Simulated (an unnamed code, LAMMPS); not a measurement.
# Structural relaxation of amorphous Al2O3 at 2.62 g/cm^3 (90 atoms), part 3 of 4

How does amorphous Al2O3 at 2.62 g/cm^3 (90 atoms) relax, and what do bonds, charges and levels look like afterwards?

unnamed code; Kohn-Sham DFT, PBE, PAW (set soft_2), plane waves.

The cell: 36 Al and 54 O. The quench rate of 50 K/ps is orders of magnitude faster than experiment. The starting topology of bonds comes from the classical model. Only the Γ point is sampled in the main run, in a cell whose shortest periodic width is 11 Å.

So far. Step 4 (Relaxation): The relaxation changed the energy by -24.0 meV/atom, and atoms moved by 0.15 Å r.m.s., 0.39 Å at most.

### 6. Single point at the relaxed geometry

One more single point at the end of the walk gives the fuller output and checks the residual forces.

The input, input.yaml:

```yaml
crystal:
  lattice:
    - [10.5128, 0.0, 0.0]
    - [0.0, 10.5128, 0.0]
    - [0.0, 0.0, 10.5128]
  atoms:
    - { symbol: Al, position: [0.22428, 0.52419, 0.62933] }
    - { symbol: Al, position: [0.41579, 0.88488, 0.38547] }
    - { symbol: Al, position: [0.66211, 0.56004, 0.2565] }
    - { symbol: Al, position: [0.47006, 0.43967, 0.46688] }
    - { symbol: Al, position: [0.73733, 0.54866, 0.53842] }
    - { symbol: Al, position: [0.16016, 0.94636, 0.56866] }
    - { symbol: Al, position: [0.46791, 0.7205, 0.12753] }
    - { symbol: Al, position: [0.5259, 0.17202, 0.33913] }
    - { symbol: Al, position: [0.15032, 0.47883, 0.08554] }
    - { symbol: Al, position: [0.07203, 0.7378, 0.75453] }
    - { symbol: Al, position: [0.26514, 0.6228, 0.33643] }
    - { symbol: Al, position: [0.97215, 0.40269, 0.51605] }
    - { symbol: Al, position: [0.1512, 0.99933, 0.87957] }
    - { symbol: Al, position: [0.06136, 0.16468, 0.39621] }
    - { symbol: Al, position: [0.74379, 0.41304, 0.03007] }
    - { symbol: Al, position: [0.76675, 0.10617, 0.30093] }
    - { symbol: Al, position: [0.72337, 0.81819, 0.45371] }
    - { symbol: Al, position: [0.29854, 0.32011, 0.25224] }
    - { symbol: Al, position: [0.39025, 0.14539, 0.99077] }
    - { symbol: Al, position: [0.66588, 0.17114, 0.05098] }
    - { symbol: Al, position: [0.58101, 0.90286, 0.93055] }
    - { symbol: Al, position: [0.01562, 0.68015, 0.48392] }
    - { symbol: Al, position: [0.68834, 0.26588, 0.5815] }
    - { symbol: Al, position: [0.45777, 0.8464, 0.63156] }
    - { symbol: Al, position: [0.86971, 0.96393, 0.9936] }
    - { symbol: Al, position: [0.69085, 0.00524, 0.71924] }
    - { symbol: Al, position: [0.98296, 0.23848, 0.96621] }
    - { symbol: Al, position: [0.24134, 0.66104, 0.9303] }
    - { symbol: Al, position: [0.53951, 0.62844, 0.78298] }
    - { symbol: Al, position: [0.43451, 0.3982, 0.98744] }
    - { symbol: Al, position: [0.4257, 0.35154, 0.73767] }
    - { symbol: Al, position: [0.92082, 0.66676, 0.98425] }
    - { symbol: Al, position: [0.7601, 0.75037, 0.75265] }
    - { symbol: Al, position: [0.92179, 0.3591, 0.23761] }
    - { symbol: Al, position: [0.13738, 0.2344, 0.69607] }
    - { symbol: Al, position: [0.73848, 0.8546, 0.18521] }
    - { symbol: O, position: [0.81811, 0.25504, 0.00562] }
    - { symbol: O, position: [0.12471, 0.69846, 0.36565] }
    - { symbol: O, position: [0.26781, 0.04373, 0.97993] }
    - { symbol: O, position: [0.16236, 0.05931, 0.70991] }
    - { symbol: O, position: [0.81502, 0.54391, 0.96832] }
    - { symbol: O, position: [0.37987, 0.74654, 0.2828] }
    - { symbol: O, position: [0.04969, 0.25774, 0.5494] }
    - { symbol: O, position: [0.48253, 0.48097, 0.83253] }
    - { symbol: O, position: [0.28441, 0.49163, 0.98422] }
    - { symbol: O, position: [0.14606, 0.83187, 0.86908] }
    - { symbol: O, position: [0.26735, 0.36079, 0.6675] }
    - { symbol: O, position: [0.58837, 0.84142, 0.09806] }
    - { symbol: O, position: [0.06889, 0.80133, 0.60125] }
    - { symbol: O, position: [0.32268, 0.89921, 0.5359] }
    - { symbol: O, position: [0.61482, 0.51874, 0.42079] }
    - { symbol: O, position: [0.37614, 0.73661, 0.99038] }
    - { symbol: O, position: [0.17474, 0.23396, 0.30527] }
    - { symbol: O, position: [0.55148, 0.83456, 0.4835] }
    - { symbol: O, position: [0.7787, 0.02881, 0.11957] }
    - { symbol: O, position: [0.59728, 0.3361, 0.00946] }
    - { symbol: O, position: [0.08383, 0.62329, 0.02142] }
    - { symbol: O, position: [0.71782, 0.16407, 0.70349] }
    - { symbol: O, position: [0.43892, 0.03494, 0.32673] }
    - { symbol: O, position: [0.53212, 0.35224, 0.60302] }
    - { symbol: O, position: [0.71128, 0.71882, 0.28902] }
    - { symbol: O, position: [0.6387, 0.18571, 0.21641] }
    - { symbol: O, position: [0.18999, 0.61546, 0.76883] }
    - { symbol: O, position: [0.90998, 0.19965, 0.30909] }
    - { symbol: O, position: [0.87009, 0.8085, 0.06835] }
    - { symbol: O, position: [0.07973, 0.01234, 0.44541] }
    - { symbol: O, position: [0.91539, 0.72091, 0.81575] }
    - { symbol: O, position: [0.80568, 0.39514, 0.56478] }
    - { symbol: O, position: [0.02993, 0.35472, 0.09656] }
    - { symbol: O, position: [0.32852, 0.53829, 0.48337] }
    - { symbol: O, position: [0.53005, 0.94766, 0.74977] }
    - { symbol: O, position: [0.97218, 0.45287, 0.36091] }
    - { symbol: O, position: [0.62907, 0.74526, 0.86577] }
    - { symbol: O, position: [0.54425, 0.06914, 0.98506] }
    - { symbol: O, position: [0.43365, 0.31632, 0.35914] }
    - { symbol: O, position: [0.84228, 0.67775, 0.49344] }
    - { symbol: O, position: [0.75484, 0.87241, 0.6279] }
    - { symbol: O, position: [0.76691, 0.94063, 0.34169] }
    - { symbol: O, position: [0.75094, 0.95273, 0.87265] }
    - { symbol: O, position: [0.05935, 0.53681, 0.57834] }
    - { symbol: O, position: [0.68231, 0.61101, 0.6815] }
    - { symbol: O, position: [0.6644, 0.17277, 0.4439] }
    - { symbol: O, position: [0.42376, 0.69669, 0.68919] }
    - { symbol: O, position: [0.05945, 0.28532, 0.83016] }
    - { symbol: O, position: [0.00163, 0.06074, 0.95295] }
    - { symbol: O, position: [0.3984, 0.25822, 0.86714] }
    - { symbol: O, position: [0.77163, 0.43813, 0.19961] }
    - { symbol: O, position: [0.24266, 0.48575, 0.23352] }
    - { symbol: O, position: [0.36985, 0.27608, 0.10559] }
    - { symbol: O, position: [0.53378, 0.56568, 0.14935] }
kpoints:
  mp_grid: { grid: [1, 1, 1] }
hamiltonian:
  xc: pbe
scf:
  occupations: { method: fermi_dirac, width: 0.025 }
output:
  forces: true
  stress: true
  populations: true
  dos:
    method: { smearing: { sigma: 0.08 } }
    de: 0.05
    projected: { site_lists: { Al: [Al], O: [O] } }
  eigenvalues: true
  write_density: true
  write_potential: true
  volumetric_format: npy
```

On the command line:

```bash
$ dft run input.yaml --threads 4 --pin off --max-ram 8192MiB --backend cpu --events-out ev --progress --plain --runs-dir out
```

Numbers of over 12 decimals in the logs are rounded to 6 here.

What it wrote:

```text
[...]
Crystal: 90 atoms, lattice volume = 1161.864 Å³
Basis set: ecut = 420 eV, 22743 PW (Γ), exchange–correlation on 144×144×144 points (8 copies of the dense FFT grid, shifted against one another)
Bands: 306, of which v1, the nominal top of the filled ones, is band 216 counted from 1 (215 counted from 0)
Symmetry: 1 space group operations
[...]
k-points: 1
[...]
SCF iter   1: F=—  HF=-50112.698940 eV  |F-HF|=—  |Δ(HF+E_count)|=         —  Δρ=2.22e-3  dr2=8.24e-2  ethr=1.77e-3  ⟨swp⟩=6.0  Hψ=1368  notcnv=0  defer=41
[...]
SCF iter   9: F=-50112.696147 eV  HF=-50112.696147 eV  |F-HF|=6.24e-9  |Δ(HF+E_count)|=   3.05e-8  Δρ=1.93e-6  dr2=3.64e-8  ethr=2.31e-11  ⟨swp⟩=18.0  Hψ=2733  notcnv=0
SCF 1 converged in 9 iterations: F = -50112.696147 eV  dr2 = 3.64e-8
[...]
WARN: The input density's exchange-correlation potential varies sharply where the density is thin. Do not read a vacuum level from v_tot or v_xc, or from such a field of the output density. On a cell that repeats whose density bears no net charge and no dipole along the vacuum's axis use v_es (v_loc + v_h of the components); [...]
SCF converged after 9 iterations
Free energy (F): -50112.696147 eV
[...]
Internal energy: -50112.696147 eV  (E = F + TS)
E sigma→0 (E₀):  -50112.696147 eV
Fermi energy:    5.065323 eV
[...]
--- Forces (eV/Å), atoms counted from 1 ---
  atom   1  Al    -0.00787936    -0.00839028     0.01433787
  atom   2  Al     0.00151921     0.01586642     0.00170962
  atom   3  Al    -0.00345444    -0.01262485    -0.00972856
  atom   4  Al    -0.00975495    -0.00093749     0.00978208
  atom   5  Al     0.01430820     0.00847072     0.01280607
  atom   6  Al    -0.01090688     0.00763206     0.00000784
  atom   7  Al     0.00771269     0.00460728     0.00917211
  atom   8  Al     0.01392208     0.00341881     0.00313808
  atom   9  Al     0.00161262    -0.00364885    -0.02015935
  atom  10  Al    -0.00340119    -0.00782646    -0.00606822
  atom  11  Al    -0.00024499    -0.00889339     0.00637436
  atom  12  Al     0.00425938     0.00202260     0.00000254
  atom  13  Al     0.00080835     0.00136455     0.00262894
  atom  14  Al    -0.00296972     0.00650103     0.00452634
[...]
atom  89  O      0.00111672     0.00486720     0.00879828
  atom  90  O      0.00395695     0.00479086     0.00550035
  max |Σ_I F_I| component: 5.89e-5 eV/Å
--- Stress (GPa, compression-positive) ---
       -3.254288       0.162305       0.870524
        0.162304      -3.333070      -1.831731
        0.870517      -1.831747      -0.784110
  P = ⅓ Tr σ = -2.4572 GPa (-24.572 kbar)
--- Band table (eV) ---
[...]
--- Löwdin populations: 90 sites ---
  site symbol       q [e]
     0     Al      1.6103
     1     Al      1.6067
     2     Al      1.6382
[...]
89      O      6.8511
  spilling = 0.008526 (of n_electrons = 432.000000)
```

It took 12 s on 4 threads of AMD EPYC 7B13 (Zen 3), shared host; peak memory 1.3 GiB; 43 s of CPU time.

The program notes that the exchange-correlation potential is rough where the density is thin.

Read from the output:

- free energy: -50112.6961 eV
- free energy per atom: -556.8077 eV/atom
- SCF cycles: 9
- pressure: -2.457 GPa
- r.m.s. force component: 0.00918 eV/Å
- longest force: 0.04322 eV/Å
- Fermi energy: 5.065 eV
- gap (highest filled to lowest empty level): 3.296 eV
- spilling of the projection: 0.008526

Löwdin charges by element and coordination (they lack the spilled electrons, 0.041 e an atom on average):

```tsv
element	coordination	atoms	mean charge (e)	spread	least	most
Al	all	36	1.37	0.017	1.33	1.40
Al	4	29	1.37	0.0147	1.34	1.40
Al	5	7	1.35	0.0086	1.33	1.36
O	all	54	-0.844	0.0188	-0.887	-0.813
O	2	12	-0.872	0.0112	-0.887	-0.851
O	3	41	-0.836	0.0107	-0.866	-0.813
O	4	1	-0.820	0	-0.820	-0.820
```

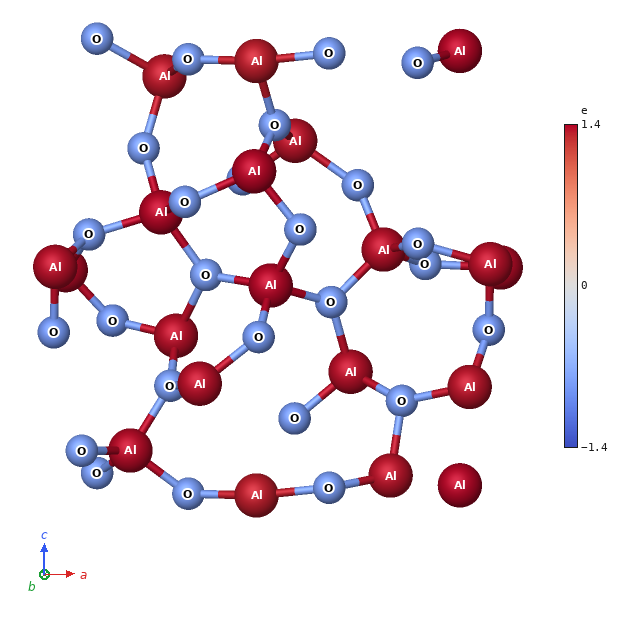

Atoms coloured by Löwdin charge. Drawn is a slice 4 Å thick, seen along the normal of the ac plane. Bonds to atoms that aren't drawn are left out.

Density of states as counts of states in windows of 1 eV (from the Fermi level), total and the larger projections:

```tsv
from (eV)	to (eV)	total	O p	Al p	Al s
-10	-9	0.0	0.0	0.0	0.0
-9	-8	10.6	7.9	0.7	1.9
-8	-7	30.0	22.6	2.3	4.2
-7	-6	40.1	31.4	4.6	3.0
-6	-5	53.4	44.2	6.5	1.4
-5	-4	61.6	54.3	5.3	0.7
-4	-3	59.6	55.7	2.4	0.2
-3	-2	55.7	52.6	1.9	0.1
-2	-1	12.9	12.3	0.4	0.0
-1	1	0.0	0.0	0.0	0.0
1	2	2.0	0.0	0.1	1.3
2	3	0.0	0.0	0.0	0.0
3	4	10.6	1.6	3.9	2.6
4	5	13.5	2.0	6.4	2.3
```

Between -21 and -10 eV lie 108 more states.

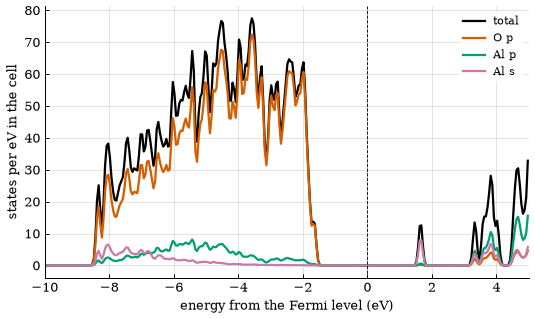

Total and projected density of states, with the broadening of the input.

The levels nearest the highest filled one (over half full), pooled over k-points and spins:

```tsv
level less the highest filled one (eV)	occupation
-0.329	2
-0.287	2
-0.283	2
-0.212	2
-0.150	2
0	2
3.30	0
4.98	0
5.24	0
5.37	0
5.48	0
5.51	0
```

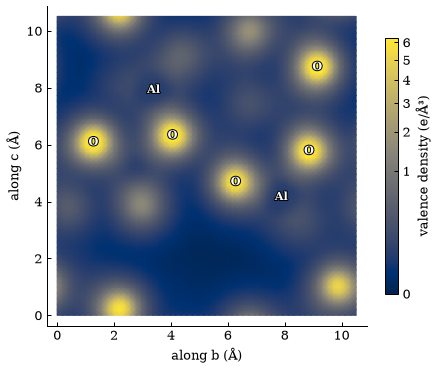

Valence density in the bc plane at fractional x = 0.061, with atoms of Al and O within 0.2 Å of it. It is the smooth field of the valence electrons, not physical close to the nuclei. The map starts off the cell's origin, so that atoms lie inside it. The colour scale is stretched toward low values.

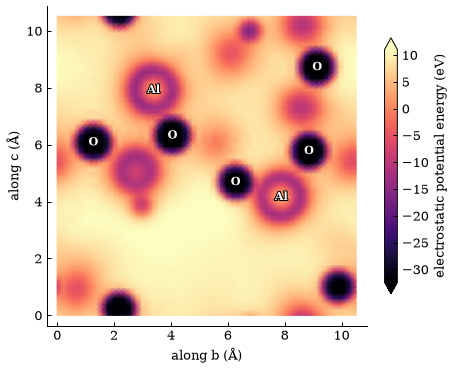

Electrostatic potential energy in the bc plane at fractional x = 0.061, with atoms of Al and O within 0.2 Å of it. With pseudopotentials it is smooth inside the atoms' cores, unlike the true potential. The map starts off the cell's origin, so that atoms lie inside it.

Mean Löwdin charges: Al +1.37, O -0.84 e (they miss 0.85 % of the electrons, so they add up to more than the cell's charge). The largest share in the top eV of filled states is O p (96 % of the projected weight), and in the lowest eV of empty states Al s (66 % of the projected weight).

Local excerpt of 13 atoms (numbers count through the whole input) about O66, which has 2 bonded neighbours where the commonest count for O is 3; x, y, z are measured from there.

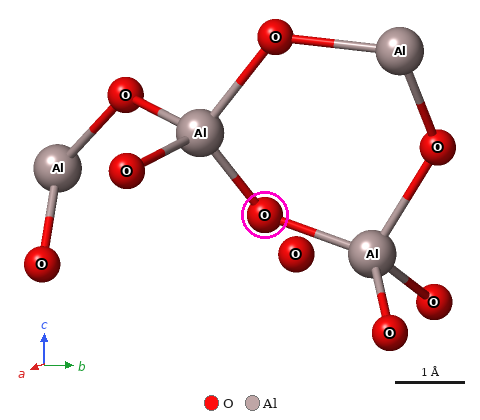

The atoms of the table, within 3.6 Å (arrows a, b, c point along x, y, z); some may hide others; the central atom is ringed.

```tsv
atom	x	y	z	distance (Å)	bonds	Löwdin charge (e)
O66	0.00	0.00	0.00	0.00	2	-0.89
Al14	-0.19	1.60	-0.52	1.69	4	1.37
Al6	0.85	-0.69	1.30	1.70	4	1.38
O49	-0.11	-2.22	1.64	2.76	3	-0.84
O43	-0.32	2.58	1.09	2.82	3	-0.85
O53	1.00	2.33	-1.47	2.93	2	-0.89
O40	0.87	0.49	2.78	2.95	3	-0.83
O50	2.55	-1.19	0.95	2.97	3	-0.84
O64	-1.78	1.97	-1.43	3.02	3	-0.84
O38	0.47	-3.30	-0.84	3.44	2	-0.87
O78	-3.29	-0.75	-1.09	3.55	3	-0.84
Al35	0.61	2.33	2.64	3.57	4	1.39
Al22	-0.67	-3.49	0.40	3.58	4	1.38
```

The column of bonds counts only the pairs O-Al within 2.33 Å; other neighbours, such as metal atoms beside each other in a compound, aren't counted, and periodic images can show an atom twice.

### 7. K-mesh 2×2×2

Large cells are often run on few k-points; this run checks whether the reference had enough.

Changes to input.yaml since step 6:

```diff
@@ -8,3 +8,3 @@
 kpoints:
-  mp_grid: { grid: [1, 1, 1] }
+  mp_grid: { grid: [2, 2, 2] }
 hamiltonian:
@@ -22,4 +22 @@
   eigenvalues: true
-  write_density: true
-  write_potential: true
-  volumetric_format: npy
```

What it wrote:

```text
[...]
Crystal: 90 atoms, lattice volume = 1161.864 Å³
Basis set: ecut = 420 eV, 22743 PW (Γ), exchange–correlation on 144×144×144 points (8 copies of the dense FFT grid, shifted against one another)
Bands: 306, of which v1, the nominal top of the filled ones, is band 216 counted from 1 (215 counted from 0)
Symmetry: 1 space group operations
[...]
k-points: 8
[...]
SCF iter   1: F=—  HF=-50112.827732 eV  |F-HF|=—  |Δ(HF+E_count)|=         —  Δρ=2.17e-3  dr2=7.86e-2  ethr=1.77e-3  ⟨swp⟩=6.0  Hψ=10960  notcnv=0  defer=322
[...]
SCF iter   8: F=—  HF=-50112.825244 eV  |F-HF|=—  |Δ(HF+E_count)|=   8.09e-7  Δρ=8.05e-6  dr2=6.30e-7  ethr=3.64e-10  ⟨swp⟩=2.0  Hψ=3463  notcnv=0  defer=674
SCF iter   9: F=-50112.825244 eV  HF=-50112.825244 eV  |F-HF|=4.48e-9  |Δ(HF+E_count)|=   5.89e-8  Δρ=1.99e-6  dr2=3.86e-8  ethr=2.31e-11  ⟨swp⟩=15.2  Hψ=15116  notcnv=0
SCF 1 converged in 9 iterations: F = -50112.825244 eV  dr2 = 3.86e-8
[...]
SCF converged after 9 iterations
Free energy (F): -50112.825244 eV
[...]
Internal energy: -50112.825244 eV  (E = F + TS)
E sigma→0 (E₀):  -50112.825244 eV
Fermi energy:    5.089994 eV
[...]
Σ components = -50112.825244   (vs F -50112.825244, Δ=0.00e0)
--- Forces (eV/Å), atoms counted from 1 ---
  atom   1  Al    -0.00539525    -0.00936108     0.00842990
  atom   2  Al    -0.00317044     0.01332982     0.00422040
  atom   3  Al    -0.00149662    -0.01519109    -0.00706879
  atom   4  Al    -0.01033688     0.00454344     0.01054071
[...]
atom  90  O      0.00434750    -0.00146339    -0.00383303
  max |Σ_I F_I| component: 5.65e-5 eV/Å
--- Stress (GPa, compression-positive) ---
       -3.228894       0.163589       0.871808
        0.163588      -3.311256      -1.836977
        0.871801      -1.836993      -0.778762
  P = ⅓ Tr σ = -2.4396 GPa (-24.396 kbar)
--- Band table (eV; the first three rows and the last of 8) ---
[...]
--- Löwdin populations: 90 sites ---
  site symbol       q [e]
     0     Al      1.6119
     1     Al      1.6074
     2     Al      1.6389
[...]
89      O      6.8504
  spilling = 0.008521 (of n_electrons = 432.000000)
```

Wall time 92 s (4 threads); peak memory 6.6 GiB; 6 min of CPU time.

Geometry and reference: those of the single point at the relaxed geometry.

Forces differ from those of the single point at the relaxed geometry by 4.1 meV/Å r.m.s.; the energy by -1.4 meV/atom and the gap by -0.0068 eV. It took 92 s and 9 cycles; the reference's time can't be set against it, since the two runs asked for unlike analyses.

(Part 3 of 4 ends here.)

[Logs are printed without paths, hosts, clocks, repeated set-up lines and the standing remarks that a program may print on its own settings, such as how far it seeks lower states.]

[Hosts, paths, dates, database ids (printed as entryN), source tags and the programs' standing remarks are cut or masked in the printed files.]
